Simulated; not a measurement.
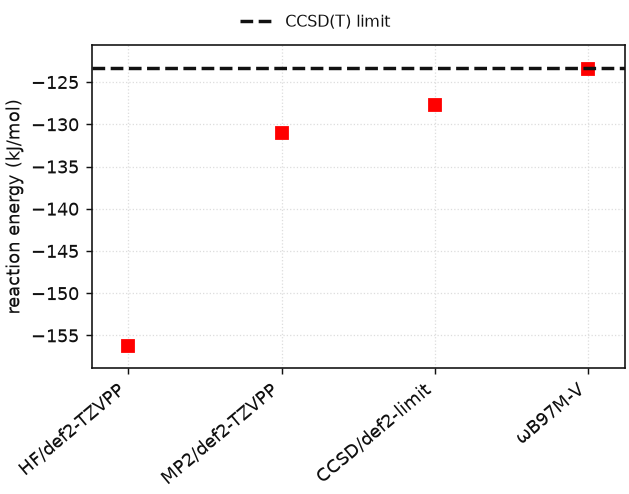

Electronic reaction energy of Si₃H₇OCl (O[Si]([SiH3])([SiH3])Cl) + MgH₂O ([OH][MgH]) → MgSiH₄O ([MgH][O][SiH3]) + Si₂H₅OCl (O[SiH]([SiH3])Cl) (SMILES in brackets) at several levels (functionals in def2-TZVPP unless a basis is named), isolated molecules at PBE0-D4 triple-zeta geometries, minima by their frequencies, no zero-point or thermal terms. The line is frozen-core CCSD(T) at the basis limit (MP2 extrapolated from triple and quadruple zeta, plus CCSD(T) less MP2 in a smaller set). The distance of MP2/def2-TZVPP to the limit includes basis error.

**Which level comes closest to the line (CCSD(T) limit), and which misses most?**

Closest ωB97M-V (−123.4 kJ/mol), against −123.3 kJ/mol; farthest HF/def2-TZVPP (−156.3 kJ/mol).

**Give the values.**

| level | kJ/mol | less CCSD(T) limit |
| --- | --- | --- |
| HF/def2-TZVPP | −156.3 | −33.0 |
| MP2/def2-TZVPP | −131.0 | −7.7 |
| CCSD/def2-limit | −127.7 | −4.4 |
| ωB97M-V | −123.4 | −0.2 |
| CCSD(T) limit | −123.3 | 0.0 |

Caveats: outer-core shells are correlated without core-valence functions, which makes the correlated values less sure.
